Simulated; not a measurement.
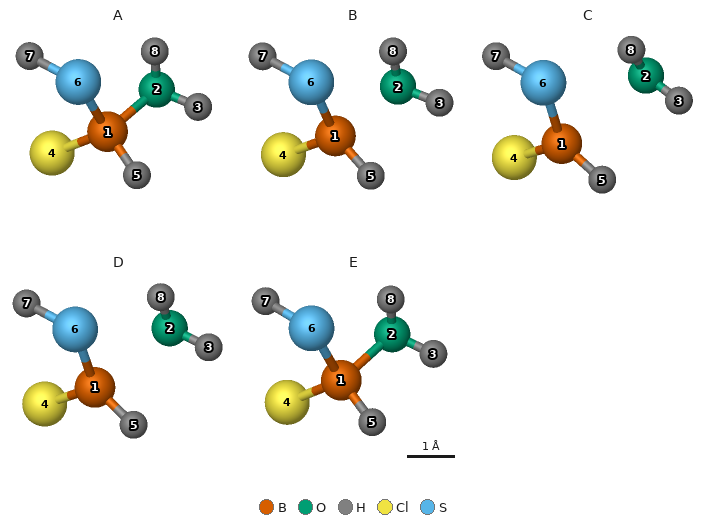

5 geometries from one relaxation of BH₄SOCl, in shuffled order. A ball-and-stick model, seen from a free direction.

The run was meant to prepare an end point of a later path (reaction) calculation, from a guessed geometry; whether the relaxed structure still is that end point isn't judged here.

Level of theory: RKS LDA/6-31G*. Settings: no spin polarisation; force threshold 0.03 eV/Å; at most 50 steps.

Q: Order the frames from highest to lowest energy.

A: C, D, B, A, E. They are steps 0, 1, 2, 3, 10, at +0.498 eV, +0.368 eV, +0.185 eV, +0.072 eV relative to the last. The largest move after the best rigid fit is that of O2, 0.54 Å. Largest moves by element: O 0.54 Å, B 0.41 Å, H 0.28 Å, Cl 0.19 Å, S 0.08 Å. Among the contacts that change: B1–O2 2.597 → 1.654 Å, B1–Cl4 1.745 → 1.799 Å, B1–S6 1.859 → 1.884 Å, O2–H8 0.995 → 1.003 Å. New bonds form, among them: B1–O2 (2.60 → 1.65 Å). Bond angles that change, for instance: H5–B1–S6 116.5° → 111.2°, H3–O2–H8 102.9° → 108.1°, Cl4–B1–H5 120.4° → 115.3°. The energy falls by 0.498 eV in 8 accepted moves (10 points after the start). The largest force component goes from 0.9 to 0.022 eV/Å. The line search rejected the trial steps at points 4, 9 of the run, counted from 0.

Limits of the set-up: the start holds two separate molecules, 2.5 Å apart at their closest, whose relative position is a soft coordinate and is computed without a dispersion correction.

Run time: the LDA/6-31G* relaxation behind this (8 atoms in its input) took 22 s (wall time) on one thread of Arm Neoverse V1, with a peak memory of 0.14 GiB. Launch command: `dft run input.yaml --threads 1 --pin off --max-ram 2048MiB --backend cpu --events-out ev --progress --plain --runs-dir out`. The host was shared, so the time is rough. The program was a development build.
